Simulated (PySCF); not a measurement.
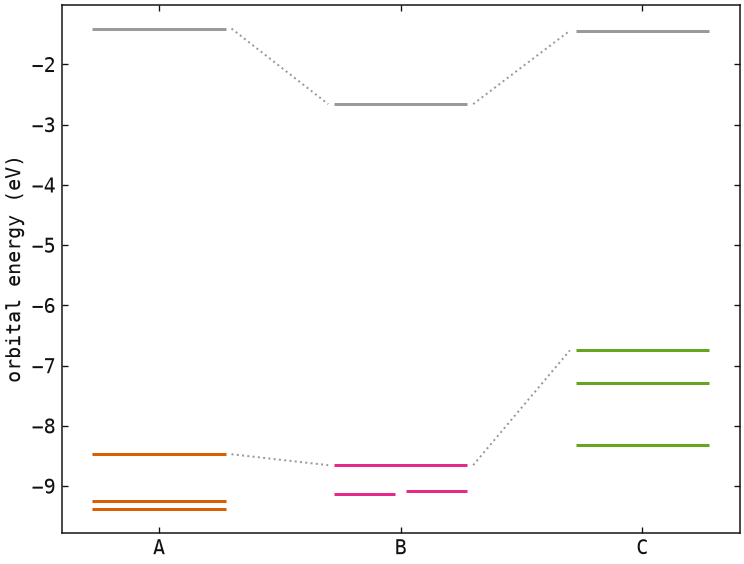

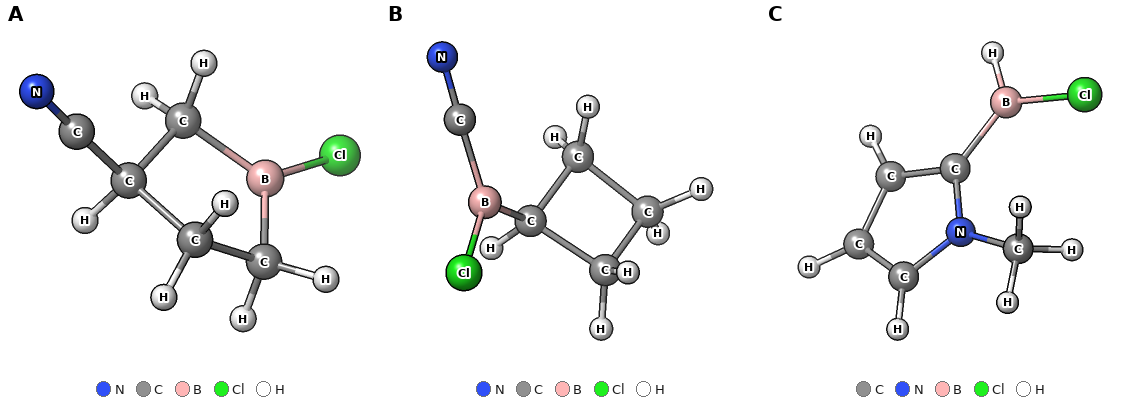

Related molecules: A is C₅H₇BClN, SMILES N#C[C@@H]1CCB(Cl)C1; B is C₅H₇BClN, SMILES N#CB(Cl)C1CCC1; C is C₅H₇BClN, SMILES Cn1cccc1BCl. Frontier orbital energies, PBE0/def2-SVPD with PySCF 2.14.0, at a GFN2-xTB geometry (no frequency check); drawn are at most three filled levels and, in grey, the LUMO with any level within 0.03 eV of it; dotted lines join the HOMOs and the LUMOs.

What does the change do to the frontier levels?

From A to B the HOMO falls by 0.18 eV and the LUMO falls by 1.25 eV, so the separation goes from 7.07 to 5.99 eV. From A to C the HOMO rises by 1.72 eV and the LUMO hardly moves, so the separation goes from 7.07 to 5.31 eV.

Limits of at least one run: one conformer of a flexible molecule; the tight-binding geometry is rougher than a DFT one and adds to the error.

Time and hardware: 3 timed runs behind this (TDDFT PBE0/def2-SVPD; inputs of 15 atoms) took 48 to 49 s of wall time each, on one thread of Arm Neoverse V2. The hosts were shared with other jobs, which can slow a run.
